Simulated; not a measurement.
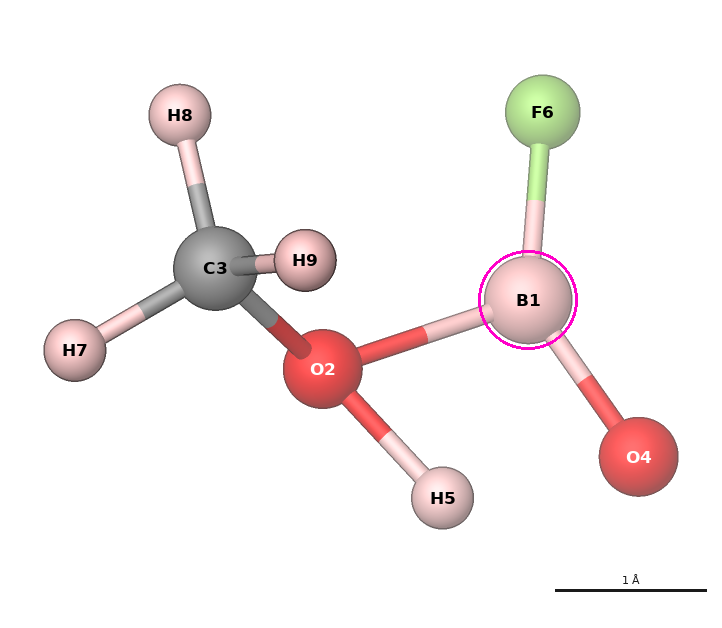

(Drawn from a calculation with the program.)

Orthographic view. Atoms fade into the background with distance from the viewer. Geometry: start.

> Name the neighbours of the circled atom.

The circled atom is B1; it is bonded to O2, O4, F6.

> Which atom is nearest the viewer?

H9, 1.6 Å in front of the mean position.

> What is the shortest path along bonds from the circled atom to H9?

B1–O2–C3–H9, 3 bonds; through space the two are 2.89 Å apart.

> Of O2 and C3, which is nearer the viewer?

C3; the bond to O2 points away from the viewer, so it looks shorter than its 1.42 Å.

Run time: the PBE0-D4/def2-SVP run behind this (9 atoms in its input) took 73 s of wall time on 4 threads of Intel Xeon at 2.5 GHz. The host was shared with other jobs. The program was a development build.
